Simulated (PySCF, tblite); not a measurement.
# C3H10BN: geometry, infrared bands, NMR shifts and spin-spin couplings, part 2 of 2

tblite 0.8.0 and PySCF 2.14.0. Atoms count from 0. Earlier steps stand in the parts before.

## (5) Spin-spin couplings: B3LYP/pcJ-1

Job settings and geometry (Å):

```
{"job": {"kind": "j", "xc": "B3LYP", "basis": "pcJ-1"}, "charge": 0, "multiplicity": 1}
B     -2.059830    -0.327537     0.226281
N     -0.736851     0.579545    -0.179090
C      0.448009    -0.192253    -0.471936
C      1.403221    -0.497118     0.634726
C      1.797430     0.463066    -0.451636
H     -2.917754     0.470849     0.447478
H     -2.292955    -1.007166    -0.723890
H     -1.747910    -0.955397     1.187152
H     -1.015980     1.135410    -0.983006
H     -0.569604     1.203383     0.604760
H      0.248494    -0.960609    -1.206628
H      1.866172    -1.470503     0.660699
H      1.184905    -0.098559     1.613761
H      2.534558     0.151129    -1.174838
H      1.853680     1.513750    -0.205746
```

Level: B3LYP/pcJ-1 indirect spin-spin coupling, non-relativistic, gas phase.

Output:

```text
coarse grid: 11608 points
cycle   1  E = -199.8213927765  dE =  4.657e-01  |g| = 4.632e-01  |ddm| = 2.825e+00
cycle   2  E = -199.8299009929  dE = -8.508e-03  |g| = 4.499e-01  |ddm| = 9.386e-01
cycle   3  E = -199.8878177349  dE = -5.792e-02  |g| = 5.741e-02  |ddm| = 4.399e-01
cycle   4  E = -199.8883793288  dE = -5.616e-04  |g| = 2.775e-02  |ddm| = 6.780e-02
cycle   5  E = -199.8885665329  dE = -1.872e-04  |g| = 5.186e-03  |ddm| = 2.580e-02
cycle   6  E = -199.8885719398  dE = -5.407e-06  |g| = 2.321e-03  |ddm| = 6.285e-03
final grid: 109544 points
cycle   7  E = -199.9251961915  dE = -9.908e-05  |g| = 8.248e-03  |ddm| = 2.333e-02
cycle   8  E = -199.9251849538  dE =  1.124e-05  |g| = 1.097e-02  |ddm| = 1.420e-02
cycle   9  E = -199.9252119132  dE = -2.696e-05  |g| = 6.865e-04  |ddm| = 8.119e-03
cycle  10  E = -199.9252119570  dE = -4.377e-08  |g| = 5.258e-04  |ddm| = 8.110e-04
cycle  11  E = -199.9252120174  dE = -6.043e-08  |g| = 5.008e-05  |ddm| = 3.642e-04
cycle  12  E = -199.9252120180  dE = -5.798e-10  |g| = 1.154e-05  |ddm| = 5.381e-05
converged SCF energy = -199.9252120180

Indirect spin-spin couplings (Hz)
  i      j    bonds     total        FC       PSO       DSO        SD
  0 B    1 N    1     -2.107    -1.366    -0.142    -0.081    -0.519
  0 B    2 C    2     -0.368    -0.242    -0.119     0.005    -0.013
  0 B    3 C    3      0.526     0.538     0.014    -0.029     0.004
  0 B    4 C    3      1.597     1.662     0.025    -0.099     0.008
  0 B    5 H    1    103.676   103.396    -0.518     0.632     0.166
  0 B    6 H    1    106.606   106.341    -0.564     0.661     0.167
  0 B    7 H    1    107.595   107.332    -0.588     0.673     0.179
  0 B    8 H    2     -3.040    -3.045     0.270    -0.330     0.066
  0 B    9 H    2     -2.936    -2.964     0.270    -0.309     0.068
  0 B   10 H    3      1.584     1.584    -0.028     0.034    -0.006
  0 B   13 H    4      0.163     0.178     0.380    -0.402     0.007
  0 B   14 H    4     -0.175    -0.170     0.315    -0.339     0.019
  1 N    2 C    1     -8.873    -8.091     0.059    -0.101    -0.739
  1 N    3 C    2      0.014    -0.101     0.094     0.008     0.013
  1 N    4 C    2      1.255     1.086     0.142     0.011     0.016
  1 N    5 H    2     -3.831    -3.804    -0.017    -0.014     0.004
  1 N    6 H    2     -1.352    -1.307    -0.009    -0.016    -0.020
  1 N    7 H    2     -0.977    -0.934    -0.005    -0.018    -0.020
  1 N    8 H    1    -74.650   -72.301    -1.974    -0.321    -0.054
  1 N    9 H    1    -74.082   -71.662    -2.020    -0.342    -0.058
  1 N   10 H    2     -4.320    -4.221    -0.163     0.072    -0.008
  1 N   11 H    3     -2.122    -2.140    -0.151     0.176    -0.007
  1 N   12 H    3     -3.186    -3.183    -0.020    -0.020     0.037
  1 N   13 H    3     -0.894    -0.917    -0.147     0.181    -0.011
  1 N   14 H    3     -2.739    -2.775    -0.007    -0.004     0.049
  2 C    3 C    1     18.749    19.697    -1.164     0.216         -
  2 C    4 C    1     14.613    15.404    -1.004     0.213         -
  2 C    5 H    3     13.085    13.123     0.274    -0.312         -
  2 C    6 H    3      4.756     4.763    -0.097     0.090         -
  2 C    7 H    3      2.515     2.535    -0.112     0.092         -
  2 C    8 H    2     -2.672    -2.672     0.278    -0.278         -
  2 C    9 H    2     -4.108    -4.279     0.445    -0.274         -
  2 C   10 H    1    188.928   187.918    -0.107     1.118         -
  2 C   11 H    2     -0.814    -0.883     0.334    -0.264         -
  2 C   12 H    2     -3.585    -3.643     0.319    -0.262         -
  2 C   13 H    2     -0.355    -0.467     0.381    -0.268         -
  2 C   14 H    2     -2.870    -2.965     0.368    -0.273         -
  3 C    4 C    1     14.159    14.556    -0.568     0.171         -
  3 C    7 H    4      0.446     0.454    -0.139     0.131         -
  3 C    8 H    3      7.455     7.541     0.502    -0.589         -
  3 C    9 H    3      2.356     2.302    -0.034     0.089         -
  3 C   10 H    2     -1.247    -1.265     0.341    -0.323         -
  3 C   11 H    1    172.697   171.278     0.618     0.801         -
  3 C   12 H    1    166.243   164.702     0.694     0.847         -
  3 C   13 H    2     -2.512    -2.665     0.529    -0.375         -
  3 C   14 H    2     -1.981    -2.100     0.472    -0.353         -
  4 C    5 H    4      1.523     1.540     0.251    -0.267         -
  4 C    6 H    4     -0.177    -0.140     0.213    -0.250         -
  4 C    8 H    3      1.271     1.316     0.139    -0.185         -
  4 C    9 H    3      1.098     1.053     0.047    -0.003         -
  4 C   10 H    2      0.728     0.696     0.368    -0.336         -
  4 C   11 H    2     -2.399    -2.540     0.520    -0.380         -
  4 C   12 H    2     -1.895    -2.001     0.462    -0.356         -
  4 C   13 H    1    169.078   167.561     0.725     0.792         -
  4 C   14 H    1    164.087   162.427     0.828     0.831         -
  5 H    6 H    2     -9.600    -9.542     1.458    -1.516         -
  5 H    7 H    2     -9.556    -9.498     1.448    -1.505         -
  5 H    8 H    3      1.726     1.825     0.030    -0.129         -
  5 H    9 H    3      1.906     2.005    -0.073    -0.027         -
  5 H   10 H    4     -0.201    -0.117     1.096    -1.180         -
  5 H   14 H    5     -0.156    -0.105     0.648    -0.699         -
  6 H    7 H    2     -9.109    -9.068     1.407    -1.448         -
  6 H    8 H    3      2.042     2.155     0.087    -0.199         -
  6 H    9 H    3      8.261     8.367     2.488    -2.593         -
  6 H   10 H    4     -0.263    -0.309    -1.253     1.299         -
  7 H    8 H    3      8.564     8.667     2.521    -2.624         -
  7 H    9 H    3      1.928     2.044     0.061    -0.177         -
  8 H    9 H    2    -11.050   -11.315     4.468    -4.204         -
  8 H   10 H    3      1.160     1.319     0.777    -0.936         -
  8 H   11 H    4      1.457     1.552     2.143    -2.238         -
  8 H   12 H    4     -0.831    -0.724     1.904    -2.012         -
  8 H   13 H    4     -0.246    -0.128     1.085    -1.203         -
  8 H   14 H    4     -0.243    -0.118    -0.017    -0.108         -
  9 H   10 H    3     14.144    14.215     3.586    -3.657         -
  9 H   11 H    4     -0.391    -0.307     1.660    -1.744         -
  9 H   12 H    4     -0.341    -0.445    -1.852     1.956         -
  9 H   13 H    4     -0.367    -0.274     1.792    -1.884         -
  9 H   14 H    4     -0.309    -0.332    -1.290     1.314         -
 10 H   11 H    3      8.729     8.804     0.232    -0.307         -
 10 H   12 H    3      4.003     4.082     2.703    -2.781         -
 10 H   13 H    3      7.460     7.532     0.296    -0.368         -
 10 H   14 H    3      4.292     4.361     2.734    -2.802         -
 11 H   12 H    2     -8.588    -8.735     3.127    -2.981         -
 11 H   13 H    3     11.221    11.291     0.453    -0.523         -
 11 H   14 H    3      7.450     7.497     2.784    -2.831         -
 12 H   13 H    3      7.545     7.593     2.783    -2.832         -
 12 H   14 H    3     12.078    12.147     0.302    -0.371         -
 13 H   14 H    2     -7.783    -7.947     3.179    -3.015         -
```

Run time: 87 s. Hardware: 1 thread of Intel Xeon at 2.50GHz, shared host; peak memory 0.95 GiB.

Couplings of 1 Hz or more, nine at most for each number of bonds, with means over like pairs (isotopes 11B, 13C, 1H, 15N):

```
   pair  bonds  J (Hz)  Fermi contact (Hz)  dihedral (°)
 C2–H10      1   188.9               187.9             –
 C3–H11      1   170.9               169.4             –
 C3–H12      1   165.2               163.6             –
  B0–H5      1   106.0               105.7             –
  N1–H8      1   -74.4               -72.0             –
  C2–C3      1    16.7                17.6             –
  C3–C4      1    14.2                14.6             –
  N1–C2      1    -8.9                -8.1             –
  B0–N1      1    -2.1                -1.4             –
  H8–H9      2   -11.1               -11.3             –
  H5–H6      2    -9.4                -9.4             –
H11–H12      2    -8.2                -8.3             –
 N1–H10      2    -4.3                -4.2             –
  C2–H8      2    -3.4                -3.5             –
 C2–H12      2    -3.2                -3.3             –
  B0–H8      2    -3.0                -3.0             –
 C3–H13      2    -2.5                -2.6             –
  N1–H5      2    -2.1                -2.0             –
H12–H14      3    12.1                12.1             0
H11–H13      3    11.2                11.3             0
H10–H11      3     8.1                 8.2             0
 H8–H10      3     7.7                 7.8             –
H11–H14      3     7.5                 7.5          -144
  C2–H5      3     6.8                 6.8             –
  C3–H8      3     4.3                 4.3             –
H10–H12      3     4.1                 4.2          -143
  H5–H8      3     4.1                 4.2             –
```

The spin-dipole term was solved for some atoms only; pairs without it lack that part.

Quadrupole couplings from the field gradients of the same density:

```
atom  isotope  eQq/h (MHz)     η
  N1      14N       -2.941  0.19
  B0      11B        2.668  0.03
```

Joined with the shifts from before (PBE0/pcSseg-1, scaled to CDCl3 for protons on carbon, raw for the others), the couplings predict the line list below for 500 MHz. H–H couplings in it are scaled by factors fitted to measured ones, so they differ from the table. Couplings to quadrupolar nuclei are left out.

1H NMR δ 2.60 (br s, 2H), 2.31 (tt, J = 7.4, 3.8 Hz, 1H), 2.04 (br, 3H), 0.85 (m, 2H), 0.42 (m, 2H).

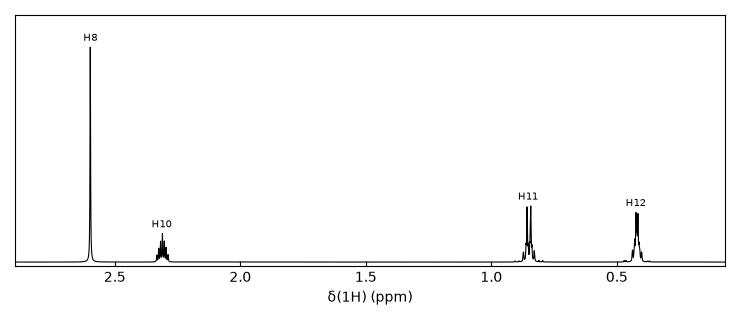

Simulated proton spectrum at 500 MHz, by exact diagonalisation of each spin system; lines 1.2 Hz wide, exchangeable protons uncoupled, protons on B, Al or Ga left out.

## (6) Outcome

What follows sums up all 2 parts.

| quantity | value |
| --- | --- |
| strongest single infrared mode (GFN2-xTB) | 2438 cm⁻¹, 327 km/mol |
| zero-point energy (GFN2-xTB) | 81.5 kcal/mol |
| 13C shifts against TMS (PBE0/pcSseg-1, means over atoms taken as alike) | 31.7, 8.6 ppm |
| 1H shifts against TMS (PBE0/pcSseg-1, means over atoms taken as alike) | 2.60, 2.34, 2.04, 0.79, 0.34 ppm |
| 11B shifts against BF3·OEt2 (PBE0/pcSseg-1) | -23.7 ppm |
| 15N shifts against NH3 (PBE0/pcSseg-1) | 68.7 ppm |
| largest coupling of the table (B3LYP/pcJ-1) | 1J(C,H) C2–H10, 188.9 Hz |

In words: Relaxing lowered the energy by 0.612 eV in 93 steps; the close pair that moved most is B0–N1, from 1.518 to 1.655 Å. No mode is imaginary among the 39: a minimum at this level. The strongest single mode, at 2438 cm⁻¹, moves mainly H5. GFN2-xTB is a fitted tight-binding method: band positions and strengths are rough. Its intensities can rank the bands wrongly. At PBE0/pcSseg-1: Shielding is most anisotropic at C2 (span 95 ppm, paramagnetic term -91 ppm). Of the pairs tabulated at B3LYP/pcJ-1, C2–H10 couples most strongly (188.9 Hz; Fermi contact 187.9 Hz). Couplings across rotatable bonds belong to this one conformer; where others are populated, the observed values are averages, and the simulated multiplets take (2 J gauche + J anti)/3 across rotating chain bonds.
